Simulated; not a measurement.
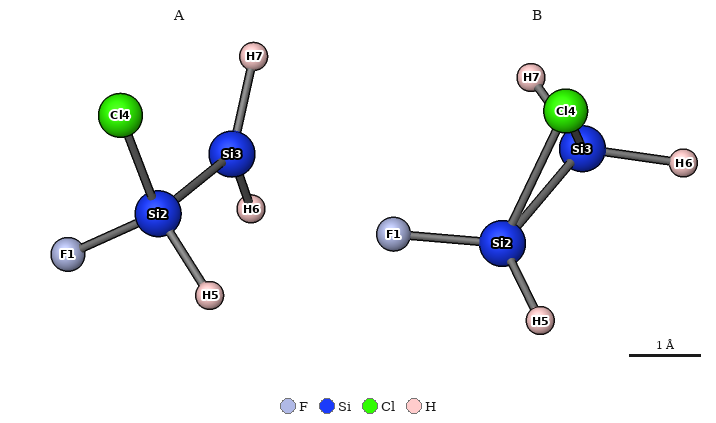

Two geometries of Si₂H₃ClF (charge +1), drawn at one scale. One is the start of a relaxation, the other its converged end. A ball-and-stick model, seen from a free direction.

Level of theory: RKS PBE0-D4/def2-TZVP. Set-up: force threshold 0.005 eV/Å; at most 200 steps.

### Which of the two is the end point?

Structure B is the relaxed one. After 21 accepted moves (22 points after the start) the energy has fallen by 69.6 kJ/mol. Largest force component: 1.3 eV/Å at the start, 0.0049 eV/Å at the end. The line search rejected the trial step at point 20 of the run, counted from 0. H6 moves most after the best rigid fit: 1.69 Å. By element the largest moves are H 1.69 Å, Cl 1.57 Å, F 0.68 Å, Si 0.63 Å. Among the contacts that change: Si3–Cl4 3.676 → 2.239 Å, Si2–Cl4 1.968 → 2.221 Å, Si2–Si3 2.412 → 2.267 Å, F1–Si2 1.603 → 1.560 Å. Among the angles between lasting bonds that change: Si3–Si2–Cl4 113.7° → 59.8°, F1–Si2–Si3 94.9° → 118.4°, Si3–Si2–H5 109.0° → 127.4°.

Cost: the PBE0-D4/def2-TZVP relaxation behind this (7 atoms in its input) took 87 s (wall time) on 2 threads of Arm Neoverse V1. Launch command: `dft run in.yaml --threads 2 --pin off --events-out ev --progress --plain --max-ram 4352MiB`. The host was shared with other jobs. The program was a development build.
